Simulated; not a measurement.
**Au2Br: one candidate of a structure search**

Aim: relax a trial structure of Au2Br and see where it ends.

Computed with an electronic-structure code (DFT PBE, scalar-relativistic, plane waves, PAW, unless a step's input says otherwise).

## (1) The starting structure

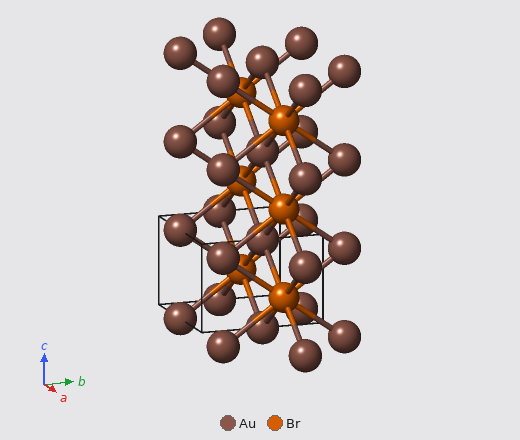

Start, viewed slightly off an axis; gold brown, bromine orange. 2×1×3 cells are drawn. Atoms on the faces are drawn again on the opposite ones.

As a file:

```
Au Br
1.0
     4.42065    0.00000    0.00000
     0.00000    4.42065    0.00000
     0.00000    0.00000    3.12587
Au Br
2 1
Direct
  0.00000 0.50000 0.00000
  0.50000 0.00000 0.00000
  0.50000 0.50000 0.50000
```

Recipe of the guess: ordered vacancies on the anion sites of caesium chloride (P4/mmm, No. 123). The dimensions are guesses.

## (2) A first look at the guess

Contents of input.yaml:

```yaml
crystal:
  lattice:
    - [4.42065087, 0.0, 0.0]
    - [0.0, 4.42065087, 0.0]
    - [0.0, 0.0, 3.12587221]
  atoms:
    - { symbol: Au, position: [0.0, 0.5, 0.0] }
    - { symbol: Au, position: [0.5, 0.0, 0.0] }
    - { symbol: Br, position: [0.5, 0.5, 0.5] }
basis:
  ecutwfc: 420
kpoints:
  mp_grid: { grid: [4, 4, 6] }
hamiltonian:
  xc: pbe
scf:
  occupations: { method: gaussian, width: 0.1 }
  lower_state_search: "off"
output:
  forces: true
  stress: true
  eigenvalues: true
```

On the command line:

```
dft run input.yaml --threads 1 --pin off --max-ram 2048MiB --backend cpu --events-out ev --progress --plain --runs-dir out
```

The log of the run, shortened:

```text
[...]
SCF converged after 7 iterations
Free energy (F): -29079.113867 eV
[...]
E sigma→0 (E₀):  -29079.109035 eV
Entropy (-TS):   -0.009664 eV (-3.221 meV/atom)
Fermi energy:    14.506145 eV
[...]
--- Forces (eV/Å), atoms counted from 1 ---
  atom   1  Au     0.00000000     0.00000000     0.00000000
  atom   2  Au     0.00000000     0.00000000     0.00000000
  atom   3  Br     0.00000000     0.00000000     0.00000000
[...]
--- Stress (GPa, compression-positive) ---
       11.051563       0.000000       0.000000
        0.000000      11.051563       0.000000
        0.000000       0.000000      26.913577
  P = ⅓ Tr σ = 16.3389 GPa (163.389 kbar)
--- Band table (eV; the first three rows and the last of 24) ---
  k-point 0: bands = ["-90.9159", "-90.9137", "-42.5126", "-42.5126", "-42.3491", "-42.3423", "-42.3229", "-42.3229", "-3.8683", "8.2823", "8.2823", "8.5739", "8.9042", "9.1230", "9.1398", "10.3327", "10.3327", "11.1017", "11.2691", "11.3094", "11.3094", "11.5408", "11.9574", "15.3245", [...]
[...]
```

Wall time 2 s (1 thread of Arm Neoverse V2, shared host); peak memory 0.32 GiB.

The probe gives pressure 16.3 GPa, largest force 0.00 eV/Å, gap on this mesh none (metal). A guess like this is first relaxed loosely on the coarse mesh.

## (3) Spin check on a coarse mesh

input.yaml, as its differences from that of step 2:

```diff
@@ -6,4 +6,4 @@
   atoms:
-    - { symbol: Au, position: [0.0, 0.5, 0.0] }
-    - { symbol: Au, position: [0.5, 0.0, 0.0] }
+    - { symbol: Au, position: [0.0, 0.5, 0.0], spin: 1.0 }
+    - { symbol: Au, position: [0.5, 0.0, 0.0], spin: 1.0 }
     - { symbol: Br, position: [0.5, 0.5, 0.5] }
@@ -22 +22,4 @@
   eigenvalues: true
+  populations: true
+magnetization:
+  spin_polarized: true
```

On the command line:

```
dft run input.yaml --threads 1 --pin off --max-ram 2048MiB --backend cpu --events-out ev --progress --plain --runs-dir out
```

The log of the run, shortened:

```text
[...]
SCF converged after 15 iterations
Magnetization: -0.0000 μB (22.5000 up, 22.5000 down)
Absolute magnetization: 0.0000 μB (∫|ρ↑−ρ↓|, with the PAW one-centre terms)
Spin contamination: 0.0000 ħ² per cell (⟨S²⟩ above its minimum at these occupations)
[...]
--- Stress (GPa, compression-positive) ---
       11.051566       0.000000       0.000000
        0.000000      11.051566       0.000000
        0.000000       0.000000      26.913641
  P = ⅓ Tr σ = 16.3389 GPa (163.389 kbar)
--- Band table (eV; the first three rows and the last of 48) ---
[...]
--- Löwdin populations: 3 sites ---
  site symbol       q [e]    m [muB]
     0     Au     18.7845    -0.0000
     1     Au     18.7845    -0.0000
     2     Br      7.0695     0.0000
  spilling = 0.008032 (of n_electrons = 45.000000)
```

Wall time 7.8 s (1 thread of Arm Neoverse V2, shared host); peak memory 0.34 GiB.

Per atom:

| atom | Löwdin electrons |
| --- | --- |
| Au1 | 18.78 |
| Au2 | 18.78 |
| Br3 | 7.07 |

The Löwdin counts miss 0.36 of the 45 electrons, which the atomic orbitals do not span, so they are no charges.

The same cell is solved with trial moments on Au. The largest site moment that stays is 0.00 μB and the cell's total 0.00 μB. The workflow keeps spin only above 0.25 μB on a site, so the next run goes without spin.

[end of part 1 of 3]
